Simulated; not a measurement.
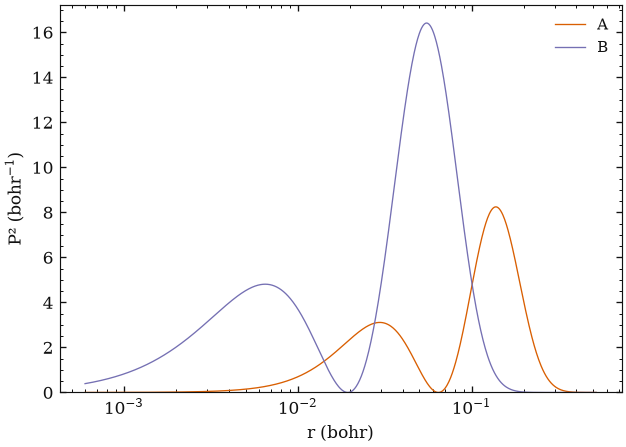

The polonium ion Po⁷⁰⁺ in the configuration [Ne] 3s2 3p2 (3p1/2: 2). All numbers are computed, not measured: Dirac Kohn-Sham, PBE, spin-unpolarised, spherical densities, finite nucleus (the in-house radial solver).

The plot shows the radial probability densities P² (large components) of 2s and 3p1/2.

Question: Which curve belongs to which orbital?

Answer: A is 3p1/2; B is 2s. 2s: outer maximum at 0.0552 bohr, ⟨r⟩ = 0.0640 bohr, 1 node, eigenvalue −22.77 keV; 3p1/2: outer maximum at 0.137 bohr, ⟨r⟩ = 0.146 bohr, 1 node, eigenvalue −9005 eV.

The run behind this needed 0.05 s on one thread of Arm Neoverse V2. The host was shared, so the time is rough.
